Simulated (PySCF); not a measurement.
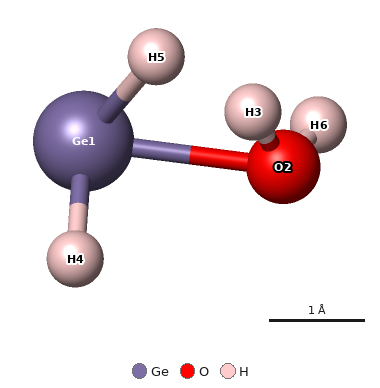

Figure 1. The structure as given in the input (ball-and-stick view, seen at a tilt; atoms are numbered from 1 in the order of the input). Sticks mark near contacts.

GeH₄O: geometry relaxation (part 1 of 2)

System: GeH₄O.
Method: RKS PBE0-D4/def2-TZVP, density fitting (PySCF 2.14.0).

The geometry is a transition state displaced along its imaginary mode. The reaction was set up to form O2–H3 and to break Ge1–O2 and Ge1–H3 (atoms counted from 1 in the order of the input); sticks are drawn by distance alone.

**Log**
```
relax step 1: E = -58620.213323 eV, largest force component 4.5774 eV/A
relax step 2: E = -58620.645651 eV, largest force component 1.1584 eV/A
relax step 3: E = -58620.791962 eV, largest force component 0.7712 eV/A
relax step 4: E = -58620.801028 eV, largest force component 1.1306 eV/A
relax step 5: E = -58620.878998 eV, largest force component 0.4814 eV/A
relax step 6: E = -58620.600453 eV, largest force component 2.6445 eV/A
relax step 7: E = -58620.898088 eV, largest force component 0.4626 eV/A
relax step 8: E = -58620.921770 eV, largest force component 0.3739 eV/A
relax step 9: E = -58620.905344 eV, largest force component 0.9425 eV/A
relax step 10: E = -58620.941385 eV, largest force component 0.1870 eV/A
relax step 11: E = -58620.946110 eV, largest force component 0.3484 eV/A
relax step 12: E = -58620.949575 eV, largest force component 0.1217 eV/A
relax step 13: E = -58620.951932 eV, largest force component 0.1479 eV/A
relax step 14: E = -58620.953662 eV, largest force component 0.0366 eV/A
relax step 15: E = -58620.955283 eV, largest force component 0.0778 eV/A
relax step 16: E = -58620.956916 eV, largest force component 0.1010 eV/A
relax step 17: E = -58620.959152 eV, largest force component 0.2229 eV/A
relax step 18: E = -58620.960650 eV, largest force component 0.1286 eV/A
relax step 19: E = -58620.952739 eV, largest force component 0.4542 eV/A
relax step 20: E = -58620.961606 eV, largest force component 0.1104 eV/A
relax step 21: E = -58620.961273 eV, largest force component 0.0854 eV/A
relax step 22: E = -58620.962459 eV, largest force component 0.1021 eV/A
relax step 23: E = -58620.962607 eV, largest force component 0.0701 eV/A
relax step 24: E = -58620.962901 eV, largest force component 0.0399 eV/A
relax step 25: E = -58620.963135 eV, largest force component 0.0276 eV/A
relax step 26: E = -58620.963274 eV, largest force component 0.0443 eV/A
relax step 27: E = -58620.963354 eV, largest force component 0.0122 eV/A
relax step 28: E = -58620.963382 eV, largest force component 0.0185 eV/A
relax step 29: E = -58620.963395 eV, largest force component 0.0041 eV/A
```

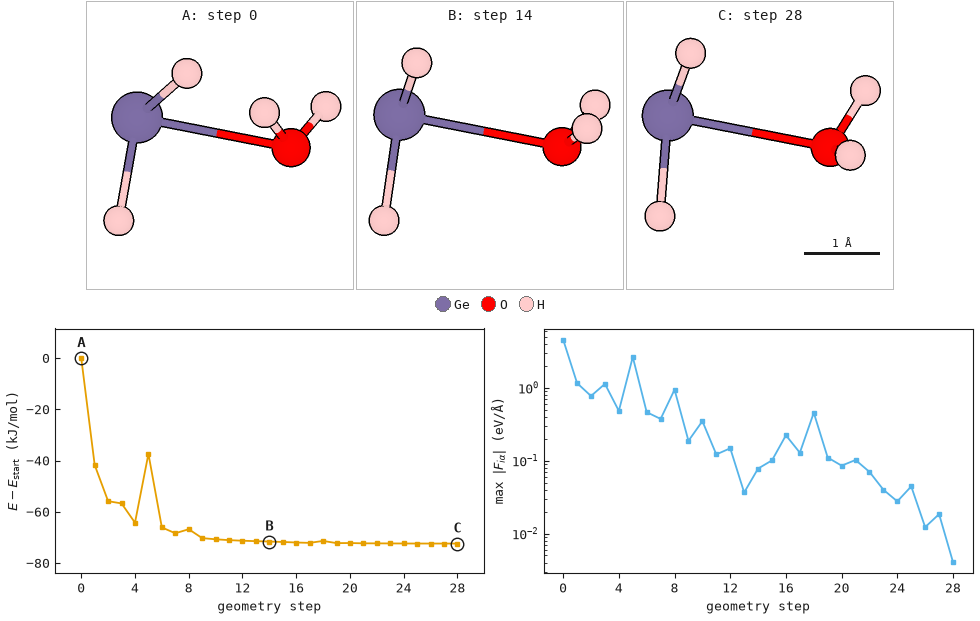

Figure 2. Frames of the relaxation (ball-and-stick view, seen at a tilt) above the curves, on which the letters mark them (the first geometry is step 0 here and step 1 in the log).

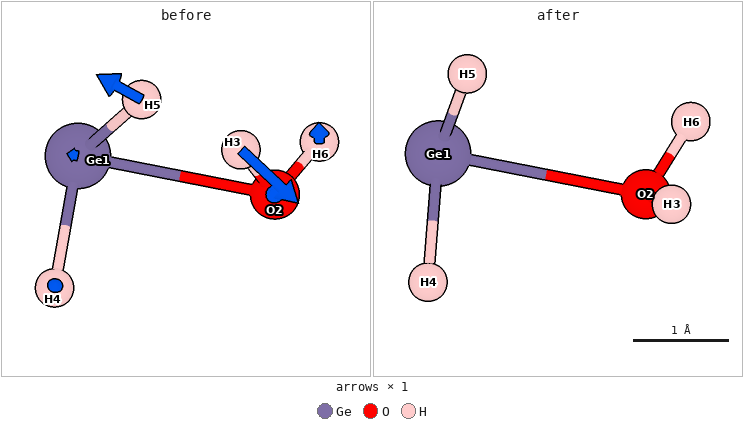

Figure 3. Before (left) and after (right) the relaxation, at one scale (ball-and-stick view, seen at a tilt). The blue arrows give the displacements, at true length. The largest move after the best rigid fit is that of H3, 0.84 Å. Largest moves by element: H 0.84 Å, O 0.19 Å, Ge 0.13 Å. Among the contacts that change: Ge1–H5 1.722 → 1.605 Å, Ge1–O2 2.120 → 2.229 Å, O2–H3 0.918 → 0.963 Å, O2–H6 0.976 → 0.963 Å. Among the angles that change: Ge1–O2–H3 65.5° → 106.2°, O2–Ge1–H5 67.3° → 85.8°, H3–O2–H6 114.0° → 106.8°. The energy falls by 72.4 kJ/mol in 28 geometry steps. The largest force component goes from 4.6 to 0.0041 eV/Å. (Atoms are counted from 1 in the order of the input.)

```
Total energy -58620.963395 eV, <S^2> 0.0000
```

**Trajectory as extended XYZ (Å, eV, eV/Å), 29 frames, from step=1 to step=29**
```
6
Properties=species:S:1:pos:R:3:forces:R:3 step=1 energy=-58620.21332
Ge    0.3650    0.6738   -0.9597    0.6235   0.6445   0.0289
O    -0.6102   -0.7808    0.2352   -4.5774  -2.6086  -2.3561
H     0.1459   -0.4218    0.6128    3.2637   0.3605   2.6763
H    -0.5704    1.7469   -0.2654   -0.0177   0.0876  -0.0415
H     1.1404    0.4334    0.5594    0.5349   0.8793  -0.8750
H    -0.4706   -1.6515   -0.1824    0.1730   0.6366   0.5674
6
Properties=species:S:1:pos:R:3:forces:R:3 step=2 energy=-58620.64565
Ge    0.3909    0.7148   -0.9695    0.3510   0.2867   0.0703
O    -0.6180   -0.7641    0.1777   -0.7812  -1.1584  -0.2045
H     0.1393   -0.5581    0.7590   -0.1123  -0.2195   0.3208
H    -0.5660    1.7674   -0.2755   -0.0651   0.1105  -0.0360
H     1.1357    0.4986    0.4828    0.6904   0.6273  -0.3030
H    -0.4820   -1.6586   -0.1747   -0.0828   0.3534   0.1521
6
Properties=species:S:1:pos:R:3:forces:R:3 step=3 energy=-58620.79196
Ge    0.3985    0.7706   -0.9398   -0.4894   0.1463  -0.7712
O    -0.6701   -0.8855    0.2124   -0.3027   0.6087  -0.0751
H     0.0538   -0.6105    0.7994   -0.0613  -0.4756   0.2282
H    -0.5590    1.8227   -0.2276   -0.0245  -0.0444  -0.0119
H     1.2102    0.6051    0.3783    0.6421   0.0725   0.6410
H    -0.4334   -1.7021   -0.2235    0.2358  -0.3076  -0.0110
6
Properties=species:S:1:pos:R:3:forces:R:3 step=4 energy=-58620.80103
Ge    0.2950    0.8093   -1.0191    0.4549  -0.1679   0.7811
O    -0.6666   -0.8802    0.2228    1.1295   0.7999   1.1010
H     0.0474   -0.7013    0.8994   -1.1306  -0.2232  -0.8331
H    -0.6718    1.8225   -0.2283    0.2323  -0.1774   0.0220
H     1.4157    0.6692    0.2832   -0.7280   0.2220  -0.7554
H    -0.4199   -1.7190   -0.1591    0.0420  -0.4536  -0.3155
6
Properties=species:S:1:pos:R:3:forces:R:3 step=5 energy=-58620.87900
Ge    0.2952    0.7304   -1.0504    0.2307  -0.0966   0.3018
O    -0.6466   -0.8811    0.2988    0.2860  -0.4208  -0.4612
H     0.0650   -0.6611    0.9067    0.0698   0.1484   0.4814
H    -0.6604    1.7741   -0.3398   -0.0767   0.0385   0.0402
H     1.3165    0.7786    0.2452   -0.2059  -0.0015  -0.3708
H    -0.3701   -1.7405   -0.0615   -0.3040   0.3318   0.0085
6
Properties=species:S:1:pos:R:3:forces:R:3 step=6 energy=-58620.60045
Ge    0.4361    0.7611   -0.9518   -1.0589   0.0417  -1.7587
O    -0.6153   -0.8503    0.1454    1.6040   0.2586   2.3711
H    -0.0108   -0.7183    0.9915   -1.8829  -0.7028  -2.6445
H    -0.5732    1.7557   -0.2557   -0.2573   0.1480  -0.1136
H     1.1784    0.7620    0.3230    1.4884   0.0042   1.8305
H    -0.4161   -1.7104   -0.2535    0.1066   0.2505   0.3152
6
Properties=species:S:1:pos:R:3:forces:R:3 step=7 energy=-58620.89809
Ge    0.3341    0.7513   -1.0101   -0.0775  -0.0060   0.0857
O    -0.6303   -0.8791    0.2555    0.0521   0.4626   0.0211
H     0.0580   -0.6886    0.9123   -0.1901  -0.2955  -0.0268
H    -0.6348    1.7753   -0.2760   -0.0448   0.0078  -0.0409
H     1.2905    0.7520    0.2873    0.1269   0.0348  -0.0654
H    -0.4183   -1.7112   -0.1701    0.1334  -0.2038   0.0264
6
Properties=species:S:1:pos:R:3:forces:R:3 step=8 energy=-58620.92177
Ge    0.2608    0.7188   -1.0693    0.1562  -0.0180   0.2098
O    -0.5823   -0.8634    0.3127    0.3739  -0.1452   0.0763
H     0.0911   -0.7078    0.9900   -0.2137   0.0664   0.0718
H    -0.7382    1.7343   -0.3580    0.0414  -0.0178   0.0192
H     1.3481    0.8622    0.1475   -0.2222   0.0013  -0.2617
H    -0.3802   -1.7456   -0.0237   -0.1355   0.1133  -0.1155
6
Properties=species:S:1:pos:R:3:forces:R:3 step=9 energy=-58620.90534
Ge    0.0942    0.7290   -1.1094    0.3795   0.0340   0.5718
O    -0.5036   -0.8644    0.3998   -0.8830   0.0563  -0.9425
H     0.1893   -0.7441    1.0284    0.8000  -0.0463   0.7332
H    -0.7796    1.7304   -0.2122    0.1518  -0.0760  -0.0759
H     1.4189    0.8820   -0.1038   -0.5786  -0.0223  -0.4191
H    -0.4195   -1.7346   -0.0037    0.1303   0.0546   0.1325
6
Properties=species:S:1:pos:R:3:forces:R:3 step=10 energy=-58620.94138
Ge    0.2004    0.6967   -1.0855   -0.1233  -0.0456  -0.0713
O    -0.5444   -0.8378    0.3743   -0.1282   0.1227  -0.1761
H     0.1392   -0.7546    1.0447    0.0445  -0.1279   0.1061
H    -0.6904    1.7470   -0.2990   -0.0590   0.0478   0.0023
H     1.3601    0.8548   -0.0059    0.1870   0.0209   0.0638
H    -0.4654   -1.7070   -0.0301    0.0789  -0.0181   0.0752
6
Properties=species:S:1:pos:R:3:forces:R:3 step=11 energy=-58620.94611
Ge    0.1842    0.6695   -1.1108    0.1226   0.0076   0.1099
O    -0.5364   -0.8272    0.3911    0.3484  -0.0693   0.2872
H     0.1330   -0.7642    1.0916   -0.3128   0.0360  -0.2221
H    -0.7093    1.7407   -0.3527   -0.0475   0.0215   0.0085
H     1.3818    0.8961   -0.0490   -0.0700  -0.0376  -0.1286
H    -0.4534   -1.7161    0.0293   -0.0406   0.0416  -0.0548
6
Properties=species:S:1:pos:R:3:forces:R:3 step=12 energy=-58620.94957
Ge    0.1622    0.6989   -1.0960   -0.0087  -0.0493  -0.0045
O    -0.5067   -0.8518    0.3839    0.0956   0.1217   0.0891
H     0.1456   -0.7662    1.0896   -0.1028  -0.0065  -0.0269
H    -0.7801    1.7245   -0.3256    0.0518  -0.0086   0.0327
H     1.3690    0.9190   -0.0572   -0.0480   0.0326  -0.0226
H    -0.3899   -1.7268    0.0059    0.0121  -0.0899  -0.0677
6
Properties=species:S:1:pos:R:3:forces:R:3 step=13 energy=-58620.95193
Ge    0.1431    0.6755   -1.1112   -0.0229   0.0128   0.0532
O    -0.5027   -0.8426    0.4081   -0.0856   0.0333  -0.1479
H     0.1451   -0.7656    1.1135    0.0494  -0.0412   0.0824
H    -0.7483    1.7333   -0.3212    0.0131  -0.0262  -0.0110
H     1.3746    0.9171   -0.1110    0.0063  -0.0062  -0.0286
H    -0.4112   -1.7202    0.0231    0.0398   0.0278   0.0517
6
Properties=species:S:1:pos:R:3:forces:R:3 step=14 energy=-58620.95366
Ge    0.1274    0.6728   -1.1166   -0.0028   0.0046   0.0366
O    -0.4906   -0.8411    0.4111   -0.0007   0.0169  -0.0330
H     0.1423   -0.7673    1.1331   -0.0230  -0.0147  -0.0042
H    -0.7613    1.7238   -0.3172    0.0096  -0.0095   0.0003
H     1.3776    0.9322   -0.1442   -0.0088  -0.0091  -0.0249
H    -0.3924   -1.7207    0.0332    0.0259   0.0121   0.0250
6
Properties=species:S:1:pos:R:3:forces:R:3 step=15 energy=-58620.95528
Ge    0.0976    0.6779   -1.1215   -0.0016   0.0082   0.0101
O    -0.4730   -0.8455    0.4059    0.0508   0.0214   0.0778
H     0.1313   -0.7620    1.1527   -0.0668   0.0138  -0.0674
H    -0.7790    1.7150   -0.2908    0.0173  -0.0086   0.0046
H     1.3782    0.9486   -0.1941   -0.0160  -0.0106  -0.0095
H    -0.3471   -1.7253    0.0390    0.0164  -0.0238  -0.0160
```

Cost: the PBE0-D4/def2-TZVP run behind this (6 atoms in its input) took 96 s of wall time on 4 threads of Arm Neoverse V2. The host was shared with other jobs.
